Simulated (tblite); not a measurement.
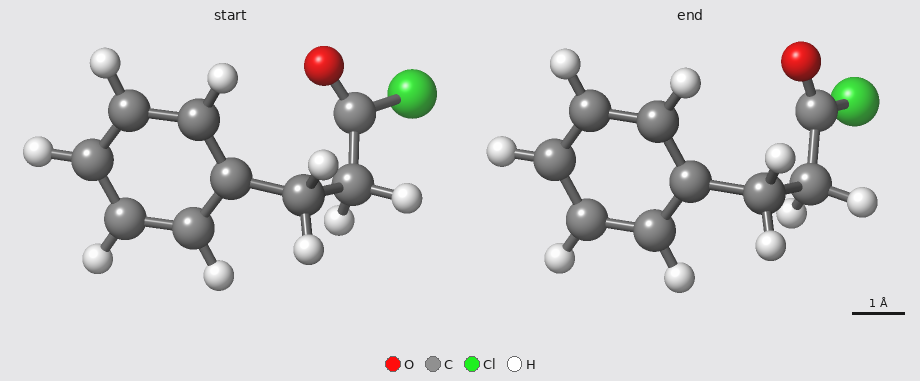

The structure of C9H9ClO before (left) and after (right) a relaxation, at one scale.

Style: ball-and-stick. Shown at a tilt.

Computed with GFN2-xTB geometry optimisation, gas phase in tblite 0.8.0. 

Question: What changed between the two?

Answer: Over 77 geometry steps the energy falls by 28.5 kJ/mol. The atom that moves furthest after the best rigid fit is the Cl atom (0.44 Å). By element the largest moves are Cl 0.44 Å, O 0.41 Å, H 0.20 Å, C 0.12 Å. Among the contacts that change: C–H 1.141 → 1.094 Å, C–C 1.500 → 1.535 Å, C–H 1.123 → 1.092 Å, C–C 1.462 → 1.492 Å. Among the angles between lasting bonds that change: H–C–H 103.3° → 108.6°, C–C–C 116.0° → 111.1°, C–C–H 124.4° → 119.5°. The run took 0.82 s on 1 thread of Intel(R) Xeon(R) Platinum 8375C CPU @ 2.90GHz, on a shared host.
